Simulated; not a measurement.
CH10O2Si3: molecular dynamics (part 1 of 5)

CH10O2Si3, computed with RKS PBE0-D4/STO-3G.

It belongs to a series of runs on one base structure; here: dynamics from the start.

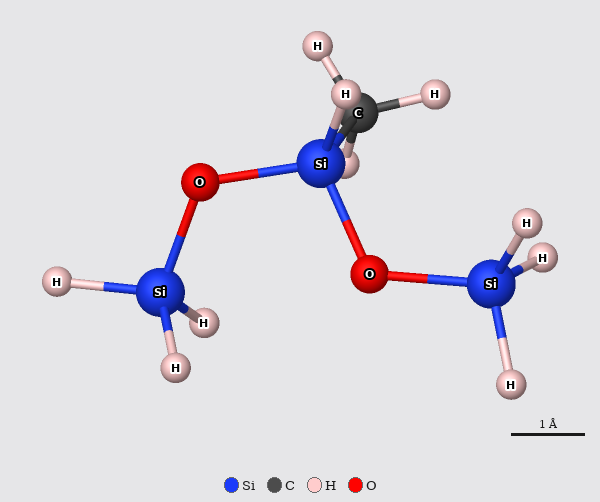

Fig. 1: The starting structure (ball-and-stick view, seen at a tilt). Bond lengths as drawn: C–H 1.09 Å, C–Si 1.87 Å, H–Si 1.44 to 1.45 Å and O–Si 1.68 to 1.70 Å.

## Input file
```yaml
crystal:
  periodic: [false, false, false]
  atoms:
    - { symbol: Si, position_ang: [-0.020651, -0.239815, 0.098404] }
    - { symbol: C, position_ang: [0.229287, 0.095128, 1.925419] }
    - { symbol: H, position_ang: [-0.705911, -0.014913, 2.48223] }
    - { symbol: H, position_ang: [0.962623, -0.585282, 2.367694] }
    - { symbol: H, position_ang: [0.586872, 1.117227, 2.080781] }
    - { symbol: O, position_ang: [1.380191, 0.061515, -0.782045] }
    - { symbol: Si, position_ang: [2.458468, -1.238413, -0.949611] }
    - { symbol: H, position_ang: [2.029007, -2.191076, -1.95192] }
    - { symbol: H, position_ang: [3.708616, -0.65836, -1.382514] }
    - { symbol: H, position_ang: [2.685017, -1.95141, 0.291662] }
    - { symbol: H, position_ang: [-1.056885, 0.645498, -0.401342] }
    - { symbol: O, position_ang: [-0.355312, -1.866869, -0.191581] }
    - { symbol: Si, position_ang: [-1.806921, -2.519901, 0.378002] }
    - { symbol: H, position_ang: [-1.871166, -2.521101, 1.826329] }
    - { symbol: H, position_ang: [-2.95796, -1.787514, -0.113424] }
    - { symbol: H, position_ang: [-1.867973, -3.882315, -0.096183] }
basis:
  gaussian: { orbitals: STO-3G }
hamiltonian:
  xc: pbe0
  dispersion: d4
md:
  timestep: 0.5
  n_steps: 250
  ensemble: nvt_langevin
  temperature: 2000.0
  initial_velocities: maxwell_boltzmann
  seed: 81309
  friction: 0.05
  masses: [{ species: H, mass: 10.0 }]
```

Machine: 1 thread of Intel Xeon (Granite Rapids), 32 GiB of memory available, shared host.

Command:
```bash
dft run input.yaml --threads 1 --pin off --max-ram 2048MiB --backend cpu --events-out ev --progress --plain --runs-dir out
```

## What the program printed
```
Engine: dft, x86_64-unknown-linux-gnu
Functional definition: PBE0
  parameter a = 0.25
  parameter kappa = 0.804
  parameter beta = 0.06672455060314922
  exchange = (1 - a)*pbe_x(kappa = kappa, mu = beta*pi^2/3) + a*exact_x
  correlation = pbe_c(beta = beta)
714 factors; integrals over basis functions are off by at most 1.2e-5 eV
mean field evaluation 1: about -28566.6195 eV, gradient 3.6e1 eV
mean field evaluation 2: about -28565.8421 eV, gradient 4.3e1 eV
mean field evaluation 4: about -28570.9841 eV, gradient 8.7e-1 eV
mean field evaluation 8: about -28570.9498 eV, gradient 4.0e-2 eV
mean field -28570.94977298 eV, -1049.9630380716 hartree, gradient 3.7e-5 eV, S^2 0.000000; 0 other end points of the search recorded, 0 dependent functions left out
the calculation of the forces begins
reference -28570.94979421 eV, -1049.9630388520 hartree; 37, 37 occupied and 15, 15 virtual orbitals, 714 factors
md step     0: t =     0.00 fs  T =  1875.0 K  F+E_penalty+E_count = -28571.31803785 eV  E_kin = 3.877800 eV  (21 SCF iters)
these checks for a lower state are left out or cut short: starts, cluster_reference, orbital_swaps, neighbouring_geometries, increment
714 factors; integrals over basis functions are off by at most 1.2e-5 eV
mean field evaluation 16: about -28570.9350 eV, gradient 1.2e-1 eV
mean field -28570.93512298 eV, -1049.9624996942 hartree, gradient 6.0e-6 eV, S^2 0.000000; 0 other end points of the search recorded, 0 dependent functions left out
the calculation of the forces begins
reference -28570.93514419 eV, -1049.9625004735 hartree; 37, 37 occupied and 15, 15 virtual orbitals, 714 factors
md step     1: t =     0.50 fs  T =  1723.9 K  F+E_penalty+E_count = -28571.30353118 eV  E_kin = 3.565318 eV  (27 SCF iters)
[... from here on the SCF iterations and repeated set-up lines of each step are left out, up to the last step ...]
md step     2: t =     1.00 fs  T =  1645.8 K  F+E_penalty+E_count = -28571.26426066 eV  E_kin = 3.403703 eV  (27 SCF iters)
md step     3: t =     1.50 fs  T =  1751.5 K  F+E_penalty+E_count = -28571.20065804 eV  E_kin = 3.622433 eV  (27 SCF iters)
md step     4: t =     2.00 fs  T =  1672.5 K  F+E_penalty+E_count = -28571.11455942 eV  E_kin = 3.459027 eV  (26 SCF iters)
md step     5: t =     2.50 fs  T =  1638.1 K  F+E_penalty+E_count = -28571.01368686 eV  E_kin = 3.387842 eV  (26 SCF iters)
md step     6: t =     3.00 fs  T =  1619.0 K  F+E_penalty+E_count = -28570.90232905 eV  E_kin = 3.348448 eV  (26 SCF iters)
md step     7: t =     3.50 fs  T =  1457.6 K  F+E_penalty+E_count = -28570.78945403 eV  E_kin = 3.014530 eV  (27 SCF iters)
md step     8: t =     4.00 fs  T =  1540.1 K  F+E_penalty+E_count = -28570.67024272 eV  E_kin = 3.185131 eV  (27 SCF iters)
md step     9: t =     4.50 fs  T =  1449.1 K  F+E_penalty+E_count = -28570.54535423 eV  E_kin = 2.996977 eV  (27 SCF iters)
md step    10: t =     5.00 fs  T =  1618.8 K  F+E_penalty+E_count = -28570.42547252 eV  E_kin = 3.347993 eV  (27 SCF iters)
md step    11: t =     5.50 fs  T =  1559.8 K  F+E_penalty+E_count = -28570.31114894 eV  E_kin = 3.225972 eV  (26 SCF iters)
md step    12: t =     6.00 fs  T =  1663.6 K  F+E_penalty+E_count = -28570.20274933 eV  E_kin = 3.440516 eV  (26 SCF iters)
md step    13: t =     6.50 fs  T =  1584.9 K  F+E_penalty+E_count = -28570.09888890 eV  E_kin = 3.277788 eV  (27 SCF iters)
md step    14: t =     7.00 fs  T =  1540.5 K  F+E_penalty+E_count = -28570.00553629 eV  E_kin = 3.185919 eV  (27 SCF iters)
md step    15: t =     7.50 fs  T =  1432.5 K  F+E_penalty+E_count = -28569.92485605 eV  E_kin = 2.962664 eV  (24 SCF iters)
md step    16: t =     8.00 fs  T =  1207.9 K  F+E_penalty+E_count = -28569.85131852 eV  E_kin = 2.498157 eV  (27 SCF iters)
md step    17: t =     8.50 fs  T =  1174.6 K  F+E_penalty+E_count = -28569.79209303 eV  E_kin = 2.429332 eV  (27 SCF iters)
md step    18: t =     9.00 fs  T =  1072.3 K  F+E_penalty+E_count = -28569.73392684 eV  E_kin = 2.217643 eV  (27 SCF iters)
md step    19: t =     9.50 fs  T =   935.1 K  F+E_penalty+E_count = -28569.67756843 eV  E_kin = 1.933883 eV  (27 SCF iters)
md step    20: t =    10.00 fs  T =   968.5 K  F+E_penalty+E_count = -28569.64353485 eV  E_kin = 2.002910 eV  (26 SCF iters)
md step    21: t =    10.50 fs  T =  1048.4 K  F+E_penalty+E_count = -28569.62387039 eV  E_kin = 2.168313 eV  (27 SCF iters)
md step    22: t =    11.00 fs  T =  1054.2 K  F+E_penalty+E_count = -28569.60741020 eV  E_kin = 2.180205 eV  (26 SCF iters)
md step    23: t =    11.50 fs  T =   994.0 K  F+E_penalty+E_count = -28569.59871753 eV  E_kin = 2.055800 eV  (27 SCF iters)
md step    24: t =    12.00 fs  T =   960.1 K  F+E_penalty+E_count = -28569.60304886 eV  E_kin = 1.985552 eV  (27 SCF iters)
md step    25: t =    12.50 fs  T =   945.3 K  F+E_penalty+E_count = -28569.60461781 eV  E_kin = 1.955062 eV  (27 SCF iters)
md step    26: t =    13.00 fs  T =  1103.0 K  F+E_penalty+E_count = -28569.60267704 eV  E_kin = 2.281152 eV  (27 SCF iters)
md step    27: t =    13.50 fs  T =  1058.9 K  F+E_penalty+E_count = -28569.59960294 eV  E_kin = 2.189899 eV  (27 SCF iters)
md step    28: t =    14.00 fs  T =  1292.1 K  F+E_penalty+E_count = -28569.59168150 eV  E_kin = 2.672167 eV  (27 SCF iters)
md step    29: t =    14.50 fs  T =  1217.8 K  F+E_penalty+E_count = -28569.58862415 eV  E_kin = 2.518589 eV  (27 SCF iters)
md step    30: t =    15.00 fs  T =  1301.7 K  F+E_penalty+E_count = -28569.58524824 eV  E_kin = 2.692039 eV  (27 SCF iters)
md step    31: t =    15.50 fs  T =  1360.4 K  F+E_penalty+E_count = -28569.57236004 eV  E_kin = 2.813481 eV  (27 SCF iters)
md step    32: t =    16.00 fs  T =  1472.7 K  F+E_penalty+E_count = -28569.55503648 eV  E_kin = 3.045767 eV  (27 SCF iters)
md step    33: t =    16.50 fs  T =  1454.4 K  F+E_penalty+E_count = -28569.52815300 eV  E_kin = 3.007977 eV  (24 SCF iters)
md step    34: t =    17.00 fs  T =  1515.9 K  F+E_penalty+E_count = -28569.48683892 eV  E_kin = 3.135098 eV  (27 SCF iters)
md step    35: t =    17.50 fs  T =  1568.4 K  F+E_penalty+E_count = -28569.43680922 eV  E_kin = 3.243678 eV  (27 SCF iters)
md step    36: t =    18.00 fs  T =  1517.5 K  F+E_penalty+E_count = -28569.37530726 eV  E_kin = 3.138449 eV  (27 SCF iters)
md step    37: t =    18.50 fs  T =  1548.6 K  F+E_penalty+E_count = -28569.29864925 eV  E_kin = 3.202791 eV  (27 SCF iters)
md step    38: t =    19.00 fs  T =  1454.2 K  F+E_penalty+E_count = -28569.22320250 eV  E_kin = 3.007566 eV  (27 SCF iters)
md step    39: t =    19.50 fs  T =  1295.7 K  F+E_penalty+E_count = -28569.16202856 eV  E_kin = 2.679737 eV  (27 SCF iters)
md step    40: t =    20.00 fs  T =  1241.9 K  F+E_penalty+E_count = -28569.10563951 eV  E_kin = 2.568498 eV  (27 SCF iters)
md step    41: t =    20.50 fs  T =  1370.8 K  F+E_penalty+E_count = -28569.05213171 eV  E_kin = 2.834945 eV  (27 SCF iters)
md step    42: t =    21.00 fs  T =  1573.8 K  F+E_penalty+E_count = -28568.99497829 eV  E_kin = 3.254940 eV  (27 SCF iters)
md step    43: t =    21.50 fs  T =  1762.4 K  F+E_penalty+E_count = -28568.92272387 eV  E_kin = 3.644985 eV  (27 SCF iters)
md step    44: t =    22.00 fs  T =  1796.5 K  F+E_penalty+E_count = -28568.83391153 eV  E_kin = 3.715435 eV  (27 SCF iters)
md step    45: t =    22.50 fs  T =  1899.8 K  F+E_penalty+E_count = -28568.73505634 eV  E_kin = 3.929126 eV  (27 SCF iters)
md step    46: t =    23.00 fs  T =  1906.7 K  F+E_penalty+E_count = -28568.64141660 eV  E_kin = 3.943287 eV  (26 SCF iters)
md step    47: t =    23.50 fs  T =  1816.9 K  F+E_penalty+E_count = -28568.54651897 eV  E_kin = 3.757584 eV  (27 SCF iters)
md step    48: t =    24.00 fs  T =  1792.1 K  F+E_penalty+E_count = -28568.43437785 eV  E_kin = 3.706247 eV  (27 SCF iters)
md step    49: t =    24.50 fs  T =  1810.0 K  F+E_penalty+E_count = -28568.30907433 eV  E_kin = 3.743419 eV  (26 SCF iters)
md step    50: t =    25.00 fs  T =  1730.8 K  F+E_penalty+E_count = -28568.18392913 eV  E_kin = 3.579504 eV  (27 SCF iters)
md step    51: t =    25.50 fs  T =  1449.9 K  F+E_penalty+E_count = -28568.06658755 eV  E_kin = 2.998541 eV  (24 SCF iters)
md step    52: t =    26.00 fs  T =  1452.5 K  F+E_penalty+E_count = -28567.97489680 eV  E_kin = 3.004021 eV  (26 SCF iters)
md step    53: t =    26.50 fs  T =  1538.6 K  F+E_penalty+E_count = -28567.90734551 eV  E_kin = 3.182045 eV  (27 SCF iters)
md step    54: t =    27.00 fs  T =  1344.6 K  F+E_penalty+E_count = -28567.84879229 eV  E_kin = 2.780819 eV  (27 SCF iters)
md step    55: t =    27.50 fs  T =  1353.6 K  F+E_penalty+E_count = -28567.80377800 eV  E_kin = 2.799557 eV  (27 SCF iters)
md step    56: t =    28.00 fs  T =  1537.4 K  F+E_penalty+E_count = -28567.75970605 eV  E_kin = 3.179565 eV  (27 SCF iters)
md step    57: t =    28.50 fs  T =  1516.9 K  F+E_penalty+E_count = -28567.70918890 eV  E_kin = 3.137099 eV  (26 SCF iters)
md step    58: t =    29.00 fs  T =  1668.2 K  F+E_penalty+E_count = -28567.66086668 eV  E_kin = 3.450162 eV  (27 SCF iters)
md step    59: t =    29.50 fs  T =  1747.6 K  F+E_penalty+E_count = -28567.62204216 eV  E_kin = 3.614279 eV  (27 SCF iters)
md step    60: t =    30.00 fs  T =  1602.0 K  F+E_penalty+E_count = -28567.59132196 eV  E_kin = 3.313200 eV  (27 SCF iters)
md step    61: t =    30.50 fs  T =  1704.9 K  F+E_penalty+E_count = -28567.55304952 eV  E_kin = 3.526072 eV  (27 SCF iters)
md step    62: t =    31.00 fs  T =  1649.2 K  F+E_penalty+E_count = -28567.53080858 eV  E_kin = 3.410895 eV  (26 SCF iters)
md step    63: t =    31.50 fs  T =  1402.7 K  F+E_penalty+E_count = -28567.54944058 eV  E_kin = 2.901081 eV  (27 SCF iters)
md step    64: t =    32.00 fs  T =  1328.0 K  F+E_penalty+E_count = -28567.60585338 eV  E_kin = 2.746484 eV  (27 SCF iters)
md step    65: t =    32.50 fs  T =  1383.0 K  F+E_penalty+E_count = -28567.68116825 eV  E_kin = 2.860316 eV  (27 SCF iters)
md step    66: t =    33.00 fs  T =  1611.1 K  F+E_penalty+E_count = -28567.76629703 eV  E_kin = 3.332048 eV  (27 SCF iters)
md step    67: t =    33.50 fs  T =  1719.6 K  F+E_penalty+E_count = -28567.86139878 eV  E_kin = 3.556467 eV  (26 SCF iters)
md step    68: t =    34.00 fs  T =  1502.0 K  F+E_penalty+E_count = -28567.95165250 eV  E_kin = 3.106443 eV  (27 SCF iters)
md step    69: t =    34.50 fs  T =  1698.5 K  F+E_penalty+E_count = -28568.03867219 eV  E_kin = 3.512868 eV  (23 SCF iters)
md step    70: t =    35.00 fs  T =  1676.0 K  F+E_penalty+E_count = -28568.12645284 eV  E_kin = 3.466160 eV  (27 SCF iters)
md step    71: t =    35.50 fs  T =  1642.1 K  F+E_penalty+E_count = -28568.20787432 eV  E_kin = 3.396048 eV  (27 SCF iters)
md step    72: t =    36.00 fs  T =  1610.8 K  F+E_penalty+E_count = -28568.29863170 eV  E_kin = 3.331476 eV  (26 SCF iters)
md step    73: t =    36.50 fs  T =  1748.0 K  F+E_penalty+E_count = -28568.40338266 eV  E_kin = 3.615216 eV  (25 SCF iters)
md step    74: t =    37.00 fs  T =  1699.2 K  F+E_penalty+E_count = -28568.50195704 eV  E_kin = 3.514267 eV  (27 SCF iters)
md step    75: t =    37.50 fs  T =  1430.7 K  F+E_penalty+E_count = -28568.59077264 eV  E_kin = 2.958836 eV  (27 SCF iters)
md step    76: t =    38.00 fs  T =  1421.6 K  F+E_penalty+E_count = -28568.66074498 eV  E_kin = 2.940062 eV  (26 SCF iters)
md step    77: t =    38.50 fs  T =  1420.0 K  F+E_penalty+E_count = -28568.71245902 eV  E_kin = 2.936834 eV  (26 SCF iters)
md step    78: t =    39.00 fs  T =  1469.5 K  F+E_penalty+E_count = -28568.75049625 eV  E_kin = 3.039095 eV  (26 SCF iters)
md step    79: t =    39.50 fs  T =  1698.0 K  F+E_penalty+E_count = -28568.77131752 eV  E_kin = 3.511759 eV  (26 SCF iters)
md step    80: t =    40.00 fs  T =  1693.9 K  F+E_penalty+E_count = -28568.77491696 eV  E_kin = 3.503300 eV  (26 SCF iters)
md step    81: t =    40.50 fs  T =  1702.0 K  F+E_penalty+E_count = -28568.77118972 eV  E_kin = 3.520057 eV  (26 SCF iters)
md step    82: t =    41.00 fs  T =  1551.0 K  F+E_penalty+E_count = -28568.76280479 eV  E_kin = 3.207709 eV  (25 SCF iters)
md step    83: t =    41.50 fs  T =  1374.9 K  F+E_penalty+E_count = -28568.75326667 eV  E_kin = 2.843421 eV  (26 SCF iters)
md step    84: t =    42.00 fs  T =  1469.6 K  F+E_penalty+E_count = -28568.74732162 eV  E_kin = 3.039273 eV  (26 SCF iters)
md step    85: t =    42.50 fs  T =  1560.8 K  F+E_penalty+E_count = -28568.75288767 eV  E_kin = 3.228052 eV  (26 SCF iters)
md step    86: t =    43.00 fs  T =  1575.6 K  F+E_penalty+E_count = -28568.76569659 eV  E_kin = 3.258683 eV  (26 SCF iters)
md step    87: t =    43.50 fs  T =  1420.8 K  F+E_penalty+E_count = -28568.78058658 eV  E_kin = 2.938380 eV  (24 SCF iters)
md step    88: t =    44.00 fs  T =  1464.5 K  F+E_penalty+E_count = -28568.80007991 eV  E_kin = 3.028805 eV  (25 SCF iters)
md step    89: t =    44.50 fs  T =  1469.4 K  F+E_penalty+E_count = -28568.83125065 eV  E_kin = 3.039049 eV  (27 SCF iters)
md step    90: t =    45.00 fs  T =  1493.9 K  F+E_penalty+E_count = -28568.86978876 eV  E_kin = 3.089541 eV  (27 SCF iters)
md step    91: t =    45.50 fs  T =  1544.2 K  F+E_penalty+E_count = -28568.89843224 eV  E_kin = 3.193595 eV  (26 SCF iters)
md step    92: t =    46.00 fs  T =  1634.8 K  F+E_penalty+E_count = -28568.92103529 eV  E_kin = 3.381030 eV  (26 SCF iters)
md step    93: t =    46.50 fs  T =  1465.6 K  F+E_penalty+E_count = -28568.93304266 eV  E_kin = 3.031069 eV  (26 SCF iters)
md step    94: t =    47.00 fs  T =  1518.5 K  F+E_penalty+E_count = -28568.93132222 eV  E_kin = 3.140531 eV  (26 SCF iters)
md step    95: t =    47.50 fs  T =  1536.1 K  F+E_penalty+E_count = -28568.92237941 eV  E_kin = 3.176962 eV  (26 SCF iters)
md step    96: t =    48.00 fs  T =  1562.8 K  F+E_penalty+E_count = -28568.91130544 eV  E_kin = 3.232164 eV  (25 SCF iters)
md step    97: t =    48.50 fs  T =  1640.6 K  F+E_penalty+E_count = -28568.90053119 eV  E_kin = 3.392949 eV  (27 SCF iters)
md step    98: t =    49.00 fs  T =  1663.5 K  F+E_penalty+E_count = -28568.88265080 eV  E_kin = 3.440357 eV  (27 SCF iters)
md step    99: t =    49.50 fs  T =  1582.9 K  F+E_penalty+E_count = -28568.87213122 eV  E_kin = 3.273702 eV  (27 SCF iters)
md step   100: t =    50.00 fs  T =  1754.4 K  F+E_penalty+E_count = -28568.88981774 eV  E_kin = 3.628465 eV  (27 SCF iters)
md step   101: t =    50.50 fs  T =  1751.2 K  F+E_penalty+E_count = -28568.91097793 eV  E_kin = 3.621753 eV  (27 SCF iters)
md step   102: t =    51.00 fs  T =  1707.4 K  F+E_penalty+E_count = -28568.92575141 eV  E_kin = 3.531081 eV  (27 SCF iters)
md step   103: t =    51.50 fs  T =  2043.9 K  F+E_penalty+E_count = -28568.95216823 eV  E_kin = 4.227191 eV  (27 SCF iters)
md step   104: t =    52.00 fs  T =  1926.7 K  F+E_penalty+E_count = -28568.98673990 eV  E_kin = 3.984658 eV  (27 SCF iters)
md step   105: t =    52.50 fs  T =  1939.4 K  F+E_penalty+E_count = -28569.01088465 eV  E_kin = 4.010894 eV  (27 SCF iters)
md step   106: t =    53.00 fs  T =  1846.2 K  F+E_penalty+E_count = -28569.03452146 eV  E_kin = 3.818155 eV  (24 SCF iters)
md step   107: t =    53.50 fs  T =  1759.2 K  F+E_penalty+E_count = -28569.07405226 eV  E_kin = 3.638306 eV  (27 SCF iters)
md step   108: t =    54.00 fs  T =  1796.5 K  F+E_penalty+E_count = -28569.11377480 eV  E_kin = 3.715547 eV  (27 SCF iters)
md step   109: t =    54.50 fs  T =  1585.8 K  F+E_penalty+E_count = -28569.14806877 eV  E_kin = 3.279608 eV  (26 SCF iters)
md step   110: t =    55.00 fs  T =  1571.6 K  F+E_penalty+E_count = -28569.17785722 eV  E_kin = 3.250332 eV  (28 SCF iters)
md step   111: t =    55.50 fs  T =  1731.8 K  F+E_penalty+E_count = -28569.20392739 eV  E_kin = 3.581724 eV  (28 SCF iters)
md step   112: t =    56.00 fs  T =  1854.1 K  F+E_penalty+E_count = -28569.23610886 eV  E_kin = 3.834633 eV  (28 SCF iters)
md step   113: t =    56.50 fs  T =  1711.5 K  F+E_penalty+E_count = -28569.26793426 eV  E_kin = 3.539734 eV  (28 SCF iters)
md step   114: t =    57.00 fs  T =  1747.3 K  F+E_penalty+E_count = -28569.29343202 eV  E_kin = 3.613659 eV  (28 SCF iters)
md step   115: t =    57.50 fs  T =  1648.7 K  F+E_penalty+E_count = -28569.30442346 eV  E_kin = 3.409869 eV  (28 SCF iters)
md step   116: t =    58.00 fs  T =  1671.4 K  F+E_penalty+E_count = -28569.30341277 eV  E_kin = 3.456679 eV  (28 SCF iters)
md step   117: t =    58.50 fs  T =  1924.5 K  F+E_penalty+E_count = -28569.30801166 eV  E_kin = 3.980155 eV  (28 SCF iters)
md step   118: t =    59.00 fs  T =  1931.5 K  F+E_penalty+E_count = -28569.30834568 eV  E_kin = 3.994591 eV  (28 SCF iters)
md step   119: t =    59.50 fs  T =  1708.8 K  F+E_penalty+E_count = -28569.28756053 eV  E_kin = 3.533980 eV  (27 SCF iters)
md step   120: t =    60.00 fs  T =  1727.0 K  F+E_penalty+E_count = -28569.25063991 eV  E_kin = 3.571813 eV  (28 SCF iters)
md step   121: t =    60.50 fs  T =  1572.1 K  F+E_penalty+E_count = -28569.20731168 eV  E_kin = 3.251325 eV  (28 SCF iters)
md step   122: t =    61.00 fs  T =  1780.4 K  F+E_penalty+E_count = -28569.15463971 eV  E_kin = 3.682162 eV  (28 SCF iters)
md step   123: t =    61.50 fs  T =  1767.4 K  F+E_penalty+E_count = -28569.07967544 eV  E_kin = 3.655227 eV  (28 SCF iters)
md step   124: t =    62.00 fs  T =  1568.8 K  F+E_penalty+E_count = -28568.99209359 eV  E_kin = 3.244481 eV  (24 SCF iters)
md step   125: t =    62.50 fs  T =  1436.6 K  F+E_penalty+E_count = -28568.91521107 eV  E_kin = 2.971054 eV  (26 SCF iters)
md step   126: t =    63.00 fs  T =  1512.3 K  F+E_penalty+E_count = -28568.84983225 eV  E_kin = 3.127609 eV  (27 SCF iters)
md step   127: t =    63.50 fs  T =  1679.3 K  F+E_penalty+E_count = -28568.78828552 eV  E_kin = 3.473157 eV  (27 SCF iters)
md step   128: t =    64.00 fs  T =  1716.6 K  F+E_penalty+E_count = -28568.73662685 eV  E_kin = 3.550264 eV  (27 SCF iters)
md step   129: t =    64.50 fs  T =  1662.1 K  F+E_penalty+E_count = -28568.69723641 eV  E_kin = 3.437474 eV  (27 SCF iters)
md step   130: t =    65.00 fs  T =  1765.6 K  F+E_penalty+E_count = -28568.64872964 eV  E_kin = 3.651536 eV  (27 SCF iters)
md step   131: t =    65.50 fs  T =  1866.6 K  F+E_penalty+E_count = -28568.58960751 eV  E_kin = 3.860454 eV  (27 SCF iters)
md step   132: t =    66.00 fs  T =  1743.0 K  F+E_penalty+E_count = -28568.52668681 eV  E_kin = 3.604874 eV  (27 SCF iters)
md step   133: t =    66.50 fs  T =  1662.2 K  F+E_penalty+E_count = -28568.44385310 eV  E_kin = 3.437748 eV  (27 SCF iters)
md step   134: t =    67.00 fs  T =  1599.4 K  F+E_penalty+E_count = -28568.34698792 eV  E_kin = 3.307897 eV  (27 SCF iters)
md step   135: t =    67.50 fs  T =  1677.2 K  F+E_penalty+E_count = -28568.25097815 eV  E_kin = 3.468678 eV  (27 SCF iters)
```

The PBE0-D4/STO-3G dynamics run behind this (16 atoms in its input) took 10 min (wall time) on one thread of Intel Xeon 6975P-C (Granite Rapids). The machine was shared, and the program was a development build.
